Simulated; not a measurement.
# Phonon dispersion of Mg₂C

Mg₂C (space group Pn3̄m, No. 224), with a = 4.839 Å. The plot shows phonons computed with PBE by density-functional perturbation theory on 2 × 2 × 2 wavevectors (a plane-wave cutoff of 420 eV and 6 × 6 × 6 k-points), at the computed lattice constants.

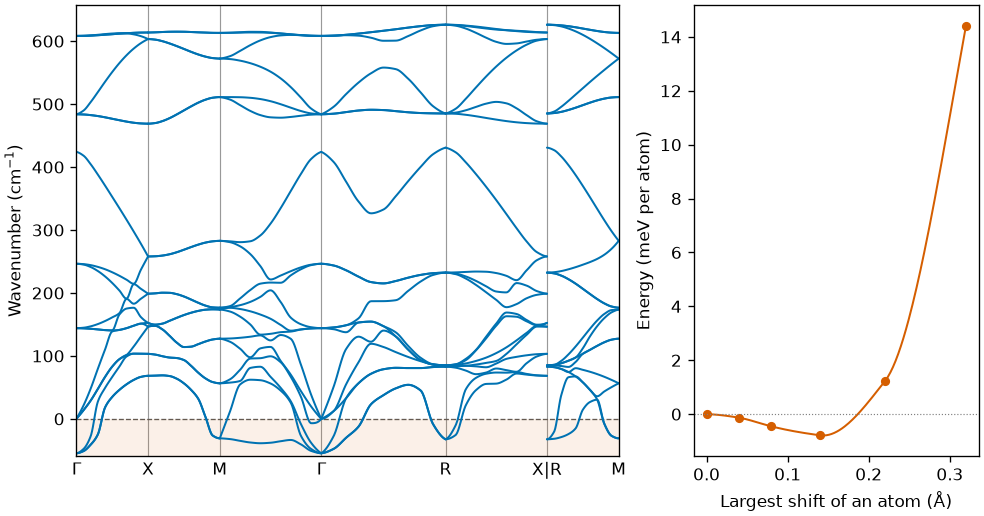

Imaginary frequencies are drawn below zero, as usual. Three branches dip below zero; the softest mode has 54.6i cm⁻¹, at Γ. In the harmonic approximation the energy therefore falls when the atoms are displaced along that mode, so this structure of Mg₂C isn't a minimum of the energy with PBE. The right-hand panel shows the energy as the atoms are moved along this pattern in the fixed cell: it falls to −0.79 meV per atom at a shift of about 0.14 Å and then rises again, one side of a double well. Interpolated over the whole Brillouin zone, roughly 2 % of the modes are imaginary.

This is a hypothetical crystal: its structure was drawn up for calculations, not measured.

Cost of the run (DFPT phonons, PBE, Mg2C, 6 atoms, k-mesh 6×6×6, cutoff 420 eV, q-mesh 2×2×2): 45 s of wall time on 8 threads of Arm Neoverse V1, shared host.
